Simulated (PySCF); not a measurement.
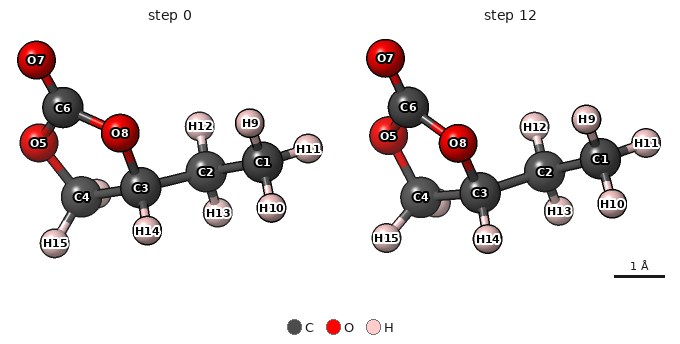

The structure of C5H8O3 before (left) and after (right) a relaxation, at one scale.

Style: ball-and-stick. Shown from a free direction.

The start comes from GFN2-xTB.

All numbers below come from PBE0-D3(BJ)/def2-SVP geometry optimisation, gas phase in PySCF. 

### What changed between the two?

After 12 geometry steps the energy has fallen by 1.04 kcal/mol. An O atom moves most after the best rigid fit: 0.27 Å. Largest moves by element: O 0.27 Å, H 0.21 Å, C 0.11 Å. Among the contacts that change: C–C 1.545 → 1.532 Å, C–H 1.092 → 1.104 Å, C–C 1.529 → 1.518 Å, C–O 1.340 → 1.349 Å. Among the angles between lasting bonds that change: H–C–H 108.6° → 106.3°. The run took of the order of 5 core-minutes on a shared host.
